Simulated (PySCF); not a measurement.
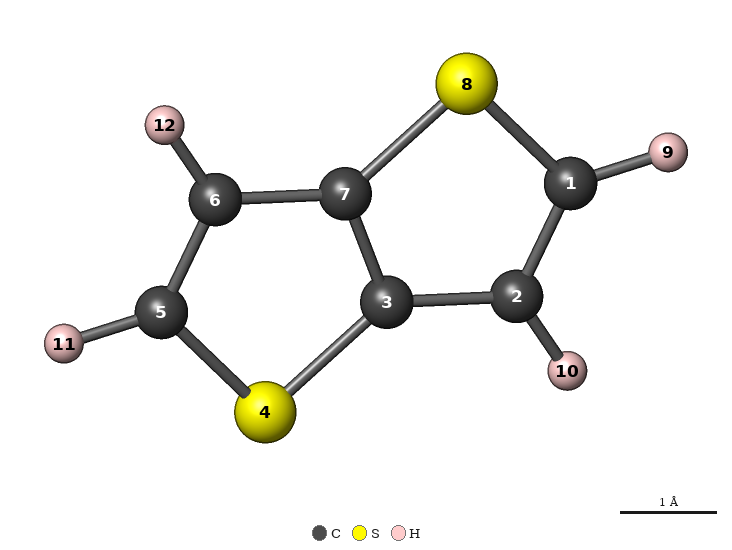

Numbered structure. The geometry was computed by an optimisation with PBE0-D3(BJ)/def2-SVP. No frequency run is at hand to confirm it as a minimum.

> How are the neighbours of atom 3 arranged?

C3 has 3 neighbours (C2 at 1.42, S4 at 1.73, C7 at 1.39 Å); the arrangement is trigonal planar.

> Describe the coordination of atom 4.

S4 has 2 neighbours (C3 at 1.73, C5 at 1.73 Å); the arrangement is bent.

> How are the neighbours of atom 1 arranged?

C1 has 3 neighbours (C2 at 1.37, S8 at 1.73, H9 at 1.09 Å); the arrangement is trigonal planar.

> What is the geometry at C2?

C2 has 3 neighbours (C1 at 1.37, C3 at 1.42, H10 at 1.09 Å); the arrangement is trigonal planar.

> What is the dihedral angle C2–C3–C7–S8?

0° in size, that is syn (eclipsed).

The PBE0-D3(BJ)/def2-SVP geometry optimisation behind this (12 atoms in its input) took 38 s on one thread (processor not recorded).
